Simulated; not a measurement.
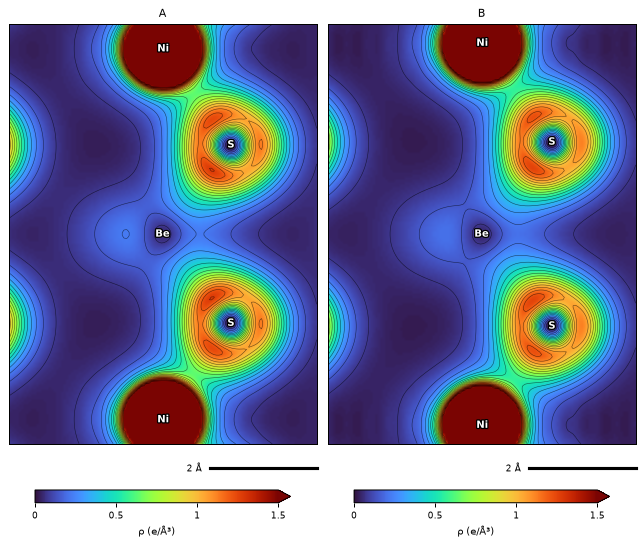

Be3NiS4. The valence electron density of two cells that differ in size, on the (11̄0) plane of each (indices in the axes of the calculation cell), at one length scale and on one colour scale: B has 16.2 Å³ an atom and A 14.8.

Method: DFT PBE, scalar-relativistic, plane waves, PAW.

In a PAW calculation such maps are meaningful between the atoms, not at the nuclei.

The larger cell:

```
CELL_PARAMETERS angstrom
5.05596 0.00000 0.00000
0.00000 5.05596 0.00000
0.00000 0.00000 5.05596
ATOMIC_POSITIONS crystal
Be 0.50000 0.50000 0.00000
Be 0.50000 0.00000 0.50000
Be 0.00000 0.50000 0.50000
Ni 0.00000 0.00000 0.00000
S 0.25918 0.25918 0.25918
S 0.25918 0.74082 0.74082
S 0.74082 0.25918 0.74082
S 0.74082 0.74082 0.25918
```

The smaller cell: a = 4.909 Å, b = 4.909 Å, c = 4.909 Å, α = 90.00°, β = 90.00°, γ = 90.00°.

What changes from the larger cell to the smaller?

Answer. From the larger cell to the smaller, the shortest Ni–S contact goes from 2.27 to 2.21 Å, and the density at its midpoint from 0.59 to 0.66 e/Å³; Be–S goes from 2.16 to 2.10 Å, and the density at its midpoint from 0.6 to 0.67 e/Å³; the pressure goes from −4.7 to 2.8 GPa.

Timing: of two timed runs behind this (PBE relaxation; inputs of 8 atoms), the shorter needed 18 s of wall time and the longer 19 s, on one thread of Intel Xeon 6975P-C (Granite Rapids). Launch command: `dft run input.yaml --threads 1 --pin off --max-ram 2560MiB --backend cpu --events-out ev --progress --plain --runs-dir out`. The hosts were shared, and the program was a development build.
